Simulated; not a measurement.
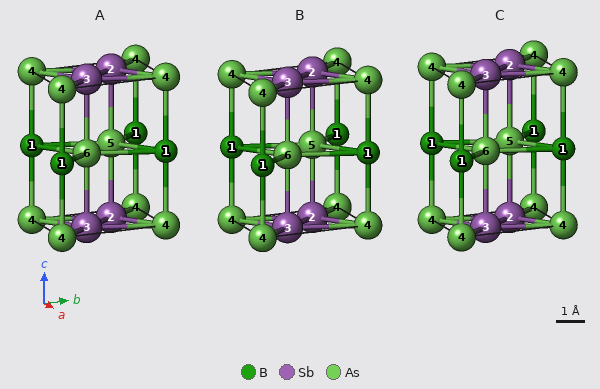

3 geometries from one relaxation of solid BSb$_{2}$As$_{3}$ (a generated structure, set up in P6/mmm) (coarse preliminary run), in shuffled order. Style: ball-and-stick. Shown: the cell of the calculation, slightly off an axis.

Theory: DFT PBE, scalar-relativistic, plane waves, PAW. Set-up: plane-wave cutoff 420 eV; k-point mesh 6 × 6 × 4; occupations gaussian; smearing width 0.1 eV; no spin polarisation; cell and atoms relaxed; force threshold 0.04 eV/Å; at most 70 steps.

Order the frames from highest to lowest energy.

C, B, A. They are steps 0, 1, 4, at +18.6 meV per atom, +12.4 meV per atom relative to the last. The atoms keep their places relative to the cell (all moves are under 0.005 Å). The drawn cell changes as follows: a = b 5.106 → 5.196 Å (+1.8 %), c 5.702 → 5.534 Å (−3.0 %); the volume changes by +0.5 %. Some distances before and after: B1–As4 2.851 → 2.767 Å, Sb2–As5 2.851 → 2.767 Å, Sb2–Sb3 2.948 → 3.000 Å, B1–As5 2.948 → 3.000 Å. The space group stays P6/mmm (No. 191). After 3 accepted moves (4 points after the start) the energy has fallen by 18.6 meV per atom. All forces vanish by symmetry, so only the cell relaxes. Pressure: 0.74 GPa at the start and 0.02 GPa at the end. The SCF was repeated once at an unchanged geometry on a basis and grid sized afresh for the cell, which shifted the energy by less than 0.05 meV per atom at most.

Run time: the PBE cell relaxation behind this (6 atoms in its input) took 38 s on one thread of Intel Xeon at 2.7 GHz, with a peak memory of 0.48 GiB. Command: `dft run input.yaml --threads 1 --pin off --max-ram 2560MiB --backend cpu --events-out ev --progress --plain --runs-dir out`. The host was shared, and the program was a development build.
